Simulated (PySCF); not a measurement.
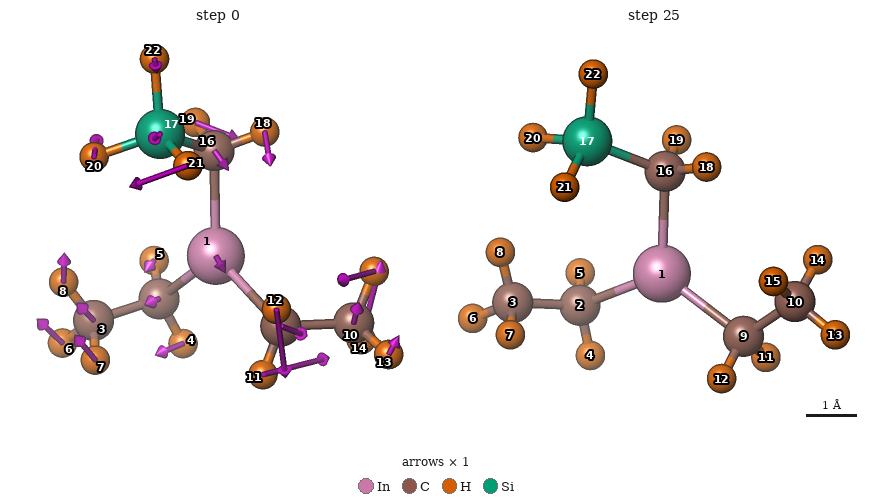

The structure of C$_{5}$H$_{15}$InSi before (left) and after (right) a relaxation, at one scale. The purple arrows give the displacements, at their true length.

The picture is a ball-and-stick view, seen at a tilt.

The start comes from GFN2-xTB. Its atoms were then displaced at random by about 0.03 Å.

Computed with PBE0-D3(BJ)/def2-SVP geometry optimisation, gas phase (PySCF 2.14.0, density-fitted response routines). 

Q: Describe what moved and what it gained.

A: H11 moves most after the best rigid fit: 2.18 Å. Largest moves by element: H 2.18 Å, C 1.02 Å, Si 0.65 Å, In 0.42 Å. Near-neighbour distances that change, for instance: In1–C9 2.396 → 2.185 Å, Si17–H20 1.430 → 1.498 Å, C10–H13 1.165 → 1.104 Å, C2–H4 1.156 → 1.102 Å. Among the angles between lasting bonds that change: In1–C2–H4 115.8° → 108.4°, In1–C2–C3 108.3° → 114.0°, C2–In1–C9 119.7° → 125.3°. Among other motions, groups turn about In1–C9 by about 80°, In1–C16 by about 50°, In1–C2 by about 25°. After 25 geometry steps the energy has fallen by 0.742 eV. The run took 27 min on 1 thread of AMD EPYC, on a shared host.
